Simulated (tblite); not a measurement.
# CH2AlNO2 (SMILES O[C]1=[N][Al]1[OH]): GFN2-xTB

What is the energy change on altering one bond length of CH2AlNO2 at GFN2-xTB? The job is set up through a Python script.

The results are computed with tblite 0.8.0.

30 further runs of the same task are left out: 30 set aside as unsound or not needed.

## 1. Starting point

CH2AlNO2: 7 atoms, total charge 0, spin state singlet. As SMILES, `O[C]1=[N][Al]1[OH]`. Geometry: optimised at GFN2-xTB. This is one conformer, not always the lowest.

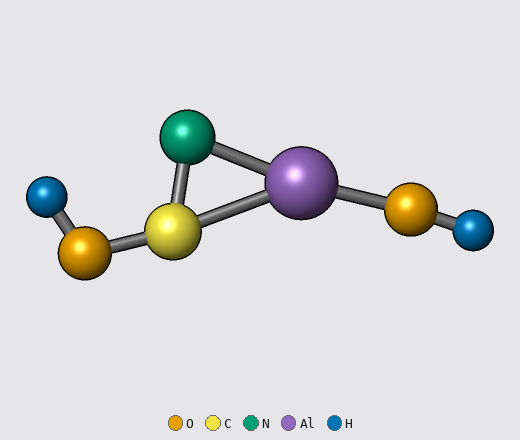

The structure, seen from a chosen angle (oxygen amber, carbon yellow, nitrogen teal, aluminium purple, hydrogen blue).

## 2. Vibrational wavenumbers at GFN2-xTB

Contents of input.xyz:

```xyz
7

O     -0.784509    -0.562906     2.145956
C     -0.394211    -0.197341     0.940323
N      0.668351    -0.938216     0.468283
Al     0.357611     0.188763    -0.867632
O      0.252919     1.116619    -2.206528
H     -0.227478    -1.302913     2.467974
H      0.127307     1.695994    -2.948366
```

Contents of job.py:

```python
"""GFN2-xTB harmonic vibrations"""
import json
import numpy as np
from tblite.interface import Calculator
from tblite.interface import symbols_to_numbers
from ase.data import atomic_masses

symbols = list(map(str, np.loadtxt("input.xyz", skiprows=2, usecols=0, dtype=str, ndmin=1)))
numbers = np.array(symbols_to_numbers(symbols))
positions = np.loadtxt("input.xyz", skiprows=2, usecols=(1, 2, 3), ndmin=2) / 0.529177210903

tb = Calculator("GFN2-xTB", numbers, positions, charge=0, uhf=0)
tb.set("verbosity", 0)
tb.set("accuracy", 0.01)
res = tb.singlepoint()
h = 0.005  # bohr
n = positions.size
H, D = np.zeros((n, n)), np.zeros((n, 3))
for a in range(n):
    g, d = [], []
    for sign in (1, -1):
        x = positions.ravel().copy()
        x[a] += sign * h
        tb.update(x.reshape(-1, 3))
        y = tb.singlepoint()
        g.append(y.get('gradient').ravel())
        d.append(y.get('dipole'))
    H[a], D[a] = (g[0] - g[1]) / (2 * h), (d[0] - d[1]) / (2 * h)
mass = np.repeat(atomic_masses[numbers], 3)
H = (H + H.T) / 2 / np.sqrt(np.outer(mass, mass))
# project out translations and rotations
com = positions - atomic_masses[numbers] @ positions / atomic_masses[numbers].sum()
T = [np.tile(v, len(numbers)) for v in np.eye(3)] + [np.cross(com, v).ravel() for v in np.eye(3)]
U, sv, _ = np.linalg.svd((np.array(T) * np.sqrt(mass)).T)
Q = U[:, (sv > 1e-3 * sv.max()).sum():]
w, V = np.linalg.eigh(Q.T @ H @ Q)
freq = np.sign(w) * np.sqrt(np.abs(w)) * 5140.487
inten = (((Q @ V).T / np.sqrt(mass)) @ D) ** 2
inten = inten.sum(axis=1) * 974.88
print(f"E = {res.get('energy'):.8f} Eh, max gradient {np.abs(res.get('gradient')).max():.2e} Eh/bohr")
print("mode   frequency/cm^-1   IR/(km/mol)")
for i, (v, s) in enumerate(zip(freq, inten), 1):
    print(f"{i:4d} {v:14.2f} {s:14.3f}")
zpe = freq[freq > 0].sum() / 2 / 219474.63
print(f"imaginary modes: {(freq < -10).sum()}, zero-point energy {zpe:.6f} Eh = {zpe * 2625.4996:.4f} kJ/mol")
out = {k: np.asarray(res.get(k)).tolist() for k in ("energy", "gradient", "charges", "dipole", "orbital-energies", "orbital-occupations")}
out.update(symbols=symbols, positions=(positions * 0.529177210903).tolist(), frequencies=freq.tolist(), intensities=inten.tolist(), zpe=zpe)
json.dump(out, open("results.json", "w"))
```

Run with:

```sh
$ python job.py
```

The program printed:

```text
E = -15.25302018 Eh, max gradient 1.37e-05 Eh/bohr
mode   frequency/cm^-1   IR/(km/mol)
   1         139.13          1.325
   2         157.03          2.076
   3         272.54         43.933
   4         272.61         61.737
   5         416.17        156.424
   6         423.99        157.524
   7         477.29          1.641
   8         711.41          2.860
   9         757.71        198.612
  10        1000.08        272.703
  11        1106.74        157.925
  12        1273.68        206.263
  13        1344.12        101.339
  14        3212.10         27.775
  15        3714.25         54.210
imaginary modes: 0, zero-point energy 0.034808 Eh = 91.3879 kJ/mol
```

Wall time 0.55 s (1 thread of Intel Xeon at 2.70GHz, shared host).

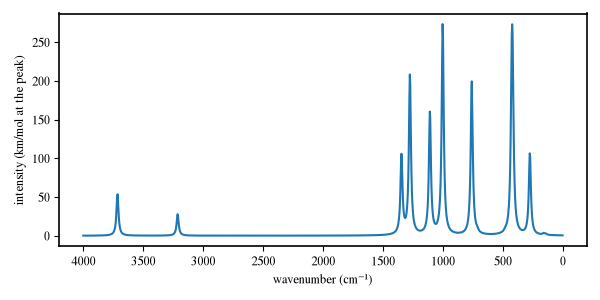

Harmonic infrared spectrum, unscaled, lines broadened by 10 cm⁻¹.

## 3. The distorted shape: energy and gradient at GFN2-xTB

Contents of calc.py:

```python
import json
import numpy as np
from tblite.interface import Calculator

symbols = ["O", "C", "N", "Al", "O", "H", "H"]
numbers = np.array([8, 6, 7, 13, 8, 1, 1])
positions = np.array([  # bohr
    [-1.591769, -1.172016, 4.400027],
    [-0.741925, -0.368591, 1.783542],
    [1.262432, -1.769275, 0.884713],
    [0.668850, 0.366550, -1.634311],
    [0.474057, 2.107517, -4.173441],
    [-0.541611, -2.574570, 5.000223],
    [0.248253, 3.200799, -5.578188],
])

tb = Calculator("GFN2-xTB", numbers, positions, charge=0, uhf=0)
tb.set("accuracy", 0.1)
tb.add("spin-polarization", 1.0)
sp = tb.singlepoint()

print(f"E(total): {sp.get('energy'):.8f} Eh")
eps = np.atleast_2d(sp.get("orbital-energies")) * 27.211386
occ = np.atleast_2d(sp.get("orbital-occupations"))
filled = occ.sum(axis=0) if eps.shape[0] == 1 else occ[0]
homo = np.nonzero(filled > 0.5)[0].max()
print(f"HOMO {eps[0, homo]:.4f} eV")
if homo + 1 < eps.shape[1]:
    print(f"LUMO {eps[0, homo + 1]:.4f} eV, gap {eps[0, homo + 1] - eps[0, homo]:.4f} eV")
mu = sp.get("dipole") * 2.541746
print(f"|mu|: {np.linalg.norm(mu):.4f} D, components " + " ".join(f"{c:.4f}" for c in mu))
q = sp.get("charges")
g = sp.get("gradient")
print("atom     charge      dE/dx        dE/dy        dE/dz   (Eh/bohr)")
for i, s in enumerate(symbols):
    print(f"{s:<2}{i + 1:<3} {q[i]:9.4f} {g[i, 0]:12.7f} {g[i, 1]:12.7f} {g[i, 2]:12.7f}")
print(f"gradient norm {np.linalg.norm(g):.6f} Eh/bohr")
out = {k: np.asarray(sp.get(k)).tolist() for k in ("energy", "gradient", "charges", "dipole", "orbital-energies", "orbital-occupations")}
out.update(symbols=symbols, positions=(positions * 0.529177210903).tolist())
json.dump(out, open("results.json", "w"))
```

Run with:

```sh
$ python calc.py
```

The program printed:

```text
------------------------------------------------------------
  cycle        total energy    energy error   density error
------------------------------------------------------------
      1     -14.76829028950  -1.4867433E+01   4.2514163E-01
      2     -14.96929010349  -2.0099981E-01   2.8623881E-01
      3     -14.97694145064  -7.6513471E-03   3.3743342E-01
      4     -15.17328516424  -1.9634371E-01   1.6762661E-01
      5     -15.22678539074  -5.3500226E-02   5.5178903E-02
      6     -15.22786799671  -1.0826060E-03   3.4750501E-02
      7     -15.23336974040  -5.5017437E-03   1.6928200E-02
      8     -15.23382346310  -4.5372271E-04   5.4917755E-03
      9     -15.23379018328   3.3279823E-05   4.1878659E-03
     10     -15.23389670767  -1.0652439E-04   2.2819515E-03
     11     -15.23392479794  -2.8090277E-05   1.2372792E-03
     12     -15.23393583929  -1.1041343E-05   3.3503542E-04
     13     -15.23393634166  -5.0237254E-07   7.6161640E-05
     14     -15.23393637511  -3.3448000E-08   1.6529793E-05
     15     -15.23393637624  -1.1271872E-09   2.4110727E-06
     16     -15.23393637622   1.3203660E-11   1.9951534E-06
------------------------------------------------------------

 total:                                   0.007 sec
E(total): -15.23393638 Eh
HOMO -9.4245 eV
LUMO -8.3049 eV, gap 1.1196 eV
|mu|: 4.4853 D, components 1.0247 1.5331 -4.0887
atom     charge      dE/dx        dE/dy        dE/dz   (Eh/bohr)
O 1     -0.4136   -0.0299440   -0.0134036    0.0682450
C 2      0.0459    0.0059492    0.0329940   -0.0619601
N 3     -0.2661    0.0186350   -0.0082398   -0.0161258
Al4      0.3915    0.0017740   -0.0037505    0.0035524
O 5     -0.3875   -0.0004260    0.0014585   -0.0020269
H 6      0.2862    0.0040081   -0.0088479    0.0078740
H 7      0.3436    0.0000037   -0.0002106    0.0004414
gradient norm 0.107540 Eh/bohr
```

Wall time 0.17 s (1 thread of Intel Xeon at 2.70GHz, shared host).

## 4. Results

At GFN2-xTB:

| quantity | value |
| --- | --- |
| first shape: total energy | -15.25302 Eh |
| first shape: dipole moment | 3.13 D |
| first shape: HOMO energy | -8.95 eV |
| first shape: LUMO energy | -7.88 eV |
| first shape: HOMO–LUMO gap | 1.07 eV |
| first shape: largest force on an atom | 0.001 eV/Å |
| first shape: lowest harmonic wavenumber | 139 cm⁻¹ |
| first shape: highest harmonic wavenumber | 3714 cm⁻¹ |
| first shape: zero-point energy | 91.4 kJ/mol |
| distorted shape: total energy | -15.23394 Eh |
| distorted shape: dipole moment | 4.49 D |
| distorted shape: HOMO energy | -9.42 eV |
| distorted shape: LUMO energy | -8.30 eV |
| distorted shape: HOMO–LUMO gap | 1.12 eV |
| distorted shape: largest force on an atom | 3.894 eV/Å |
| energy change with the O1–C2 bond stretched from 1.319 to 1.517 Å | 0.519 eV |

With the O1–C2 bond stretched from 1.319 to 1.517 Å the energy rises by 0.52 eV (50.1 kJ/mol). All 15 modes (first shape) are real, so the shape is a minimum at this level. Mulliken charges (first shape) run from -0.40 on O5 to +0.37 on Al4. Mulliken charges (distorted shape) run from -0.41 on O1 to +0.39 on Al4.
